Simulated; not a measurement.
A series of calculations on CH₃BF₂O

**1. Relaxation**

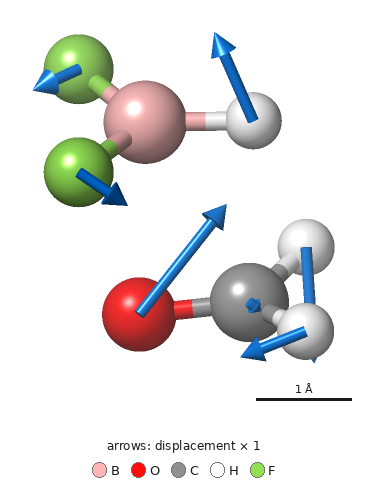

A relaxation of CH$_{3}$BF$_{2}$O (started from a transition state, displaced along its imaginary mode). The starting structure is drawn; blue arrows show the displacements, at their true length. The two geometries are superimposed by the best rigid fit.

Style: ball-and-stick. Shown from a free direction.

All numbers below come from RKS PBE0-D4/def2-TZVP. Settings: force threshold 0.005 eV/Å; at most 200 steps.

**What did the optimiser do to the structure, and how much energy did it gain?**

After 38 accepted moves (49 points after the start) the energy has fallen by 0.788 eV. The largest force component goes from 2.8 to 0.0037 eV/Å. The line search rejected the trial steps at points 8, 9, 13, 16, 22, 30, 34, 40 and more of the run, counted from 0. The atom that moves furthest after the best rigid fit is the O atom (1.50 Å). By element the largest moves are O 1.50 Å, H 1.23 Å, F 0.63 Å, C 0.17 Å, B 0.09 Å. Near-neighbour distances that change, for instance: B–O 2.298 → 1.828 Å, B–C 2.414 → 2.645 Å, B–H 1.137 → 1.199 Å, C–O 1.167 → 1.209 Å. Among the angles between lasting bonds that change: H–C–H 113.5° → 119.6°, H–B–F 121.4° → 117.5°, O–C–H 122.9° → 119.5°.

**2. Relaxation**

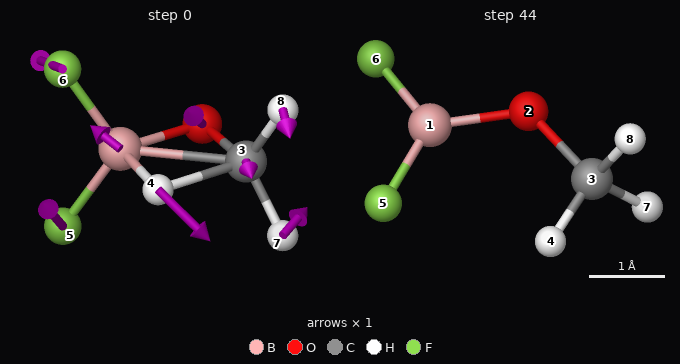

The structure of CH3BF2O (started from a transition state, displaced along its imaginary mode) before (left) and after (right) a relaxation, at one scale. The purple arrows give the displacements, at their true length.

Style: ball-and-stick. Shown at a tilt.

Level of theory: RKS PBE0-D4/def2-TZVP. (force threshold 0.005 eV/Å; at most 200 steps)

Describe what moved and what it gained.

The atom that moves furthest after the best rigid fit is F6 (1.35 Å). By element the largest moves are F 1.35 Å, H 1.00 Å, O 0.67 Å, B 0.55 Å, C 0.34 Å. Among the contacts that change: B1–H4 1.381 → 2.548 Å, B1–C3 1.732 → 2.418 Å, C3–H4 1.476 → 1.091 Å, O2–C3 1.315 → 1.417 Å. Bonds break: B1–H4 (1.38 → 2.55 Å). Among the angles between lasting bonds that change: B1–O2–C3 81.1° → 122.7°, O2–C3–H7 118.9° → 108.6°, O2–B1–F5 115.7° → 123.0°. Over 39 accepted moves (44 points after the start) the energy falls by 2.652 eV. The largest force component goes from 4.2 to 0.0015 eV/Å. The line search rejected the trial steps at points 10, 28, 34, 35, 38 of the run, counted from 0. The forces were under the threshold at step 36 (counted from 0), but the run went on from there.

**3. Reaction**

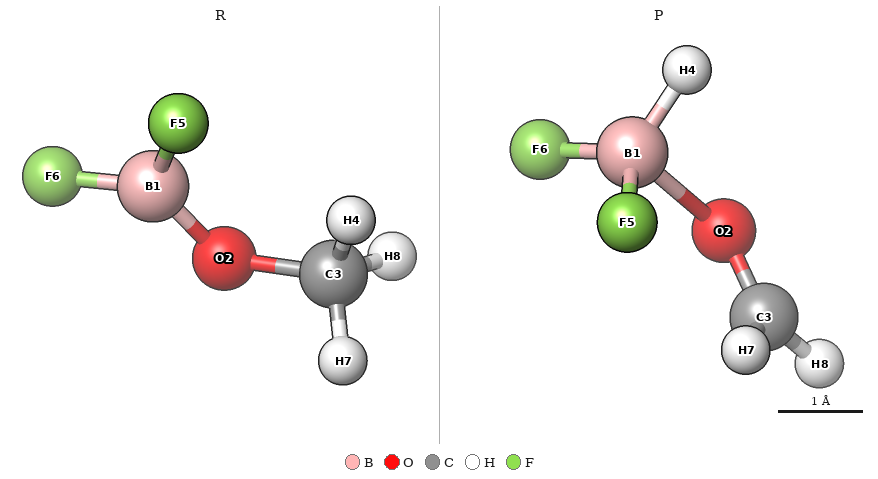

Reactant (R) and product (P) of one elementary step of CH₃BF₂O. A ball-and-stick model, seen from a free direction.

Stationary points at PBE0-D4/def2-TZVP, single-point energies with CCSD(T)/CBS, B3LYP-D4, B97M-V, wB97X-V, CCSD(T), CAM-B3LYP-D4 (def2-TZVPP where no basis is named). The energies are electronic, without zero-point or thermal terms, and both ends are the minima reached downhill from the saddle, with any fragments still in contact. CCSD(T)/CBS stands for a frozen-core estimate: MP2 correlation extrapolated from def2-TZVPP and def2-QZVPP, CCSD(T) minus MP2 from the smaller set.

R:
```xyz
8

B    -0.7781   -0.5234    0.9416
O     0.0363   -0.7269   -0.1000
C     0.6579    0.3335   -0.8043
H     0.3799    1.3079   -0.3987
F    -1.0737    0.6864    1.4035
F    -1.3201   -1.5637    1.5479
H     1.7396    0.2084   -0.7384
H     0.3582    0.2776   -1.8517
```

P:
```xyz
8

B    -0.9379    0.1605    0.7991
O    -0.1851   -0.3221   -0.7956
C     1.0023   -0.1726   -0.9673
H    -1.6722    1.0224    0.4036
F     0.1641    0.5456    1.4933
F    -1.4585   -1.0199    1.1712
H     1.6385    0.2434   -0.1756
H     1.4488   -0.4575   -1.9287
```

Question: Predict the saddle point between them and the barrier.

Answer: From R over the saddle to P, a bond forms: B1–H4 (2.55 → 1.25 → 1.20 Å). A bond breaks: C3–H4 (1.09 → 1.82 → 3.23 Å). Bonds that stay but change much: B1–O2 (1.34 → 1.82 → 1.83 Å). The saddle has one imaginary mode, 546i cm⁻¹. With CCSD(T)/CBS the barrier is 75.6 kcal/mol from R and 26.4 kcal/mol from P, and P lies 49.2 kcal/mol above R.

```
       level  barrier from R (kcal/mol)  barrier from P (kcal/mol)  P less R (kcal/mol)
 CCSD(T)/CBS                       75.6                       26.4                 49.2
    B3LYP-D4                       73.5                       24.4                 49.0
      B97M-V                       73.9                       22.7                 51.1
     wB97X-V                       74.2                       24.5                 49.6
     CCSD(T)                       74.7                       26.5                 48.2
CAM-B3LYP-D4                       76.2                       25.7                 50.5
```

Against CCSD(T)/CBS, CAM-B3LYP-D4 comes closest on the barrier from R (+0.6 kcal/mol) and B3LYP-D4 misses most (−2.2 kcal/mol).

Saddle geometry:

```xyz
8

B    -0.6583    0.0123    0.7024
O     0.7282   -1.0009    0.0920
C     0.7689   -0.0920   -0.7522
H    -0.6173    0.9269   -0.1518
F    -0.2478    0.3878    1.9142
F    -1.7069   -0.8008    0.5713
H     1.4550    0.7633   -0.6427
H     0.2780   -0.1968   -1.7332
```

The saddle point in the same view, with dashed sticks for the bonds that form or break:

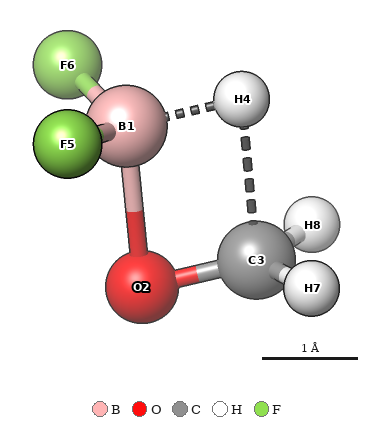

Wall times with 8 atoms in the input, where recorded: B3LYP-D4/def2-TZVPP (3 runs), 1.4 to 1.5 s each; CAM-B3LYP-D4/def2-TZVPP (3 runs), 1.6 to 1.7 s each; wB97X-V/def2-TZVPP (3 runs), 3.8 to 4.1 s each; B97M-V/def2-TZVPP (3 runs), 4.6 to 5.5 s each; PBE0-D4/def2-TZVP vibrational analysis (3 runs), 54 to 55 s each; CCSD(T)/def2-TZVPP (3 runs), 55 to 61 s each; PBE0-D4/def2-TZVP (2 runs), 75 to 82 s each. They ran on 4 threads (processor not recorded). Each time covers all that its run computed. The program was a development build.
